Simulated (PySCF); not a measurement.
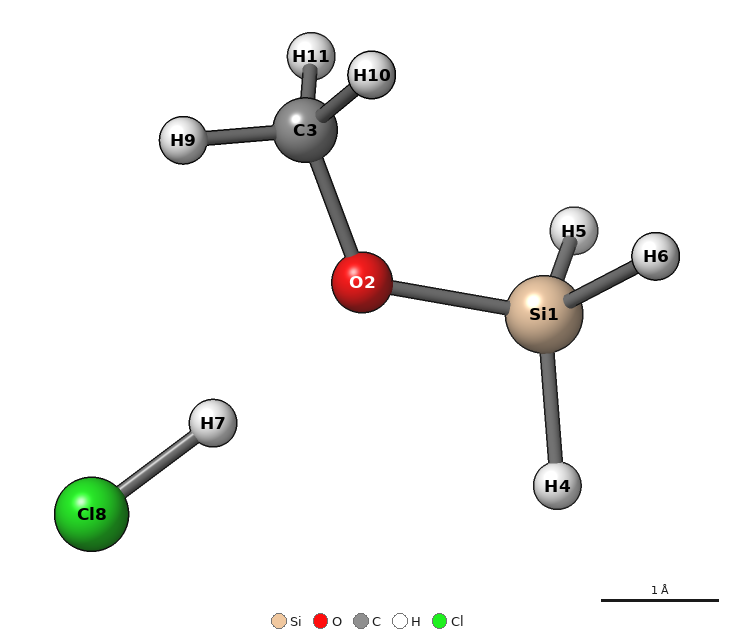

Atoms carry their numbers in the input. The computed structure is the end point of a PBE0-D4/def2-TZVP optimisation. No frequency run is at hand to confirm it as a minimum.

Estimate the angles O2–Si1–H4, O2–Si1–H5, O2–Si1–H6, Si1–O2–C3, O2–C3–H9, O2–C3–H10, O2–C3–H11.

| angle | degrees |
| --- | --- |
| O2–Si1–H4 | 105.7 |
| O2–Si1–H5 | 109.9 |
| O2–Si1–H6 | 109.9 |
| Si1–O2–C3 | 122.1 |
| O2–C3–H9 | 108.0 |
| O2–C3–H10 | 110.9 |
| O2–C3–H11 | 111.0 |

Timing: a run of the PBE0-D4/def2-TZVP calculation behind this (11 atoms in its input) needed 10 min on 4 threads of Arm Neoverse V1. The host was shared with other jobs.
